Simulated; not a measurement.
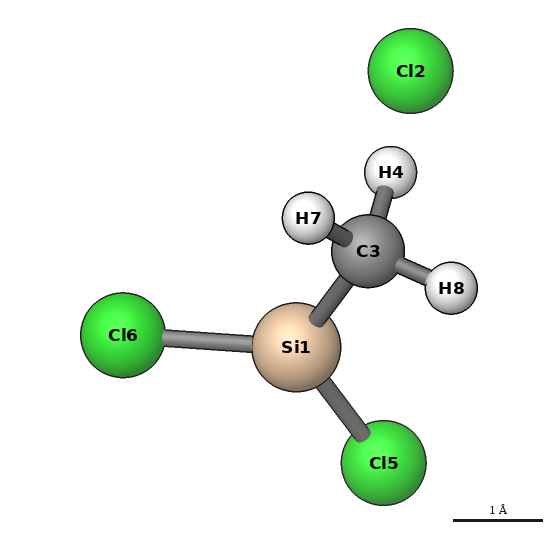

The picture comes from a calculation with the program.

The atoms are numbered. Geometry: start.

Give the bond lengths.

| bond | length (Å) |
| --- | --- |
| Si1–C3 | 1.775 |
| Si1–Cl5 | 2.008 |
| Si1–Cl6 | 2.008 |
| C3–H4 | 1.187 |
| C3–H7 | 1.098 |
| C3–H8 | 1.098 |

The PBE0-D4/def2-SVP run behind this (8 atoms in its input) took 71 s of wall time on 4 threads of Arm Neoverse N1. The host was shared, so the time is rough. The program was a development build.
